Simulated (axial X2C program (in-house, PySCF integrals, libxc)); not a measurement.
Relativistic diatomic calculation, with input and output: IrBr⁺

System: IrBr⁺, single determinant with Ω = 7/2.
Method: PBE0, two-component X2C with atomic mean-field Coulomb and Gaunt terms, Ir dyall-cv3z, Br dyall-cv3z (cores contracted) (axial X2C program (in-house, PySCF integrals, libxc)).

What the run reported:

```
   quantity                                                                 value
    outcome                           not converged in a step after the SCF shown
   hardware  1 thread of Arm Neoverse V2, 24 GiB of memory available, shared host
  wall time                                                                 3.3 s
peak memory                                                               1.1 GiB
```

Diagnosis:

The SCF whose log is shown converged, but a later step did not. The run therefore gave no full result.

Input file:
```
{"zs": [77, 35], "q": 1, "bas": ["dyall-cv3z", "dyall-cv3z"], "levels": ["PBE0", "HF", "PBEsol"], "cc": true, "r0": 2.36, "thr": -2.0, "nmax": 90, "npts": 10, "nst": 2, "ntry": 6}
```

The line is the task of a batch: nuclear charges, charge, bases, the levels to run, a first guess of the distance and further settings. This report covers PBE0 with spin-orbit coupling. The log is that of the reference distance 2.237 Å.

Launched within a batch (the task file carries these settings):
```bash
python <driver script> task.json out
```

Output:
```
two-component X2C + atomic mean field  PBE0
basis functions 280  fitting functions 1457  grid points 5801
iter        total energy     max residual
   1     -20432.182644025     7.00e+01
   2     -20434.323414081     3.48e+01
   3     -20434.974169664     5.55e+00
   4     -20435.056934271     2.36e+00
   5     -20435.082192898     7.77e-01
   6     -20435.090242285     4.36e-01
   7     -20435.092373827     8.91e-02
   8     -20435.092531843     4.20e-02
   9     -20435.092556930     1.41e-02
  10     -20435.092563188     1.13e-02
  11     -20435.092564571     2.97e-03
  12     -20435.092564801     1.35e-03
  13     -20435.092564865     5.39e-04
  14     -20435.092564892     3.64e-04
  15     -20435.092564916     1.78e-04
  16     -20435.092564928     1.67e-04
  17     -20435.092564931     1.46e-04
  18     -20435.092564931     3.29e-05
  19     -20435.092564931     1.94e-05
converged
one-electron -29295.53292623  Coulomb 8685.24832148  exact exchange -109.55747550  xc functional -335.64559234  nuclear repulsion 637.52015352  atomic mean-field constant -17.12504585
```

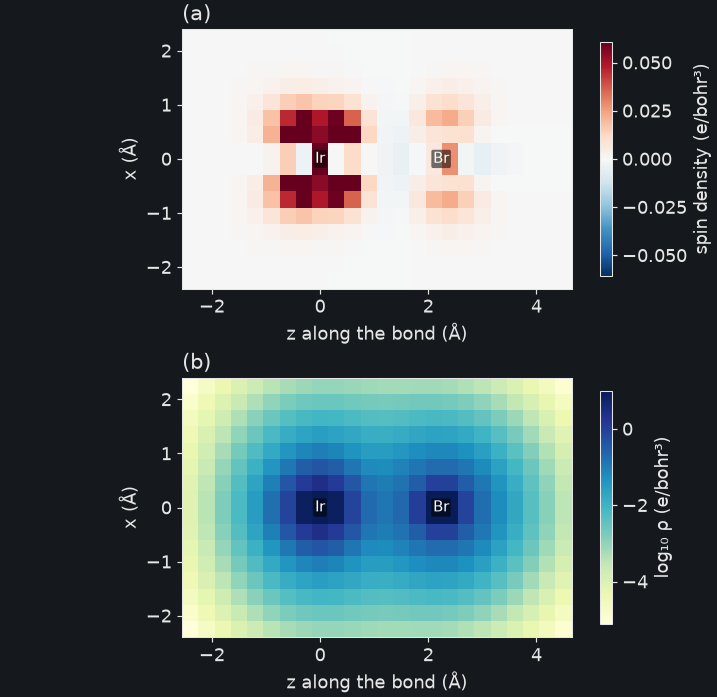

**Figure 1.** (a) spin density; (b) electron density on a logarithmic scale, in a plane that holds the axis, at 2.24 Å, on points 0.3 Å apart (one half computed, the other mirrored); the structure near the nuclei is finer than these points.

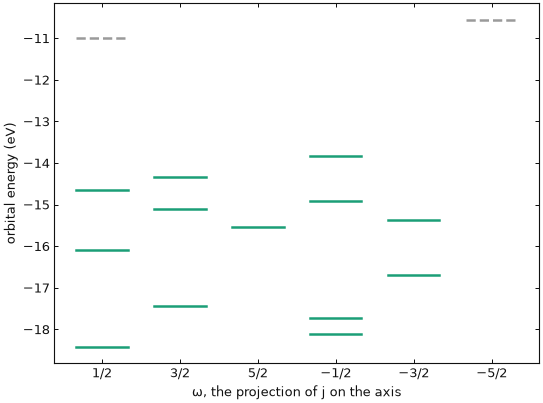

**Figure 2.** Orbital energies near the frontier at 2.24 Å, filled (solid) and empty (dashed). The highest filled spinor (−1/2; 54 % Ir d, 28 % Ir s) lies at −13.83 eV, the lowest empty one (1/2; 63 % Ir d, 23 % Br p) at −11.00 eV.
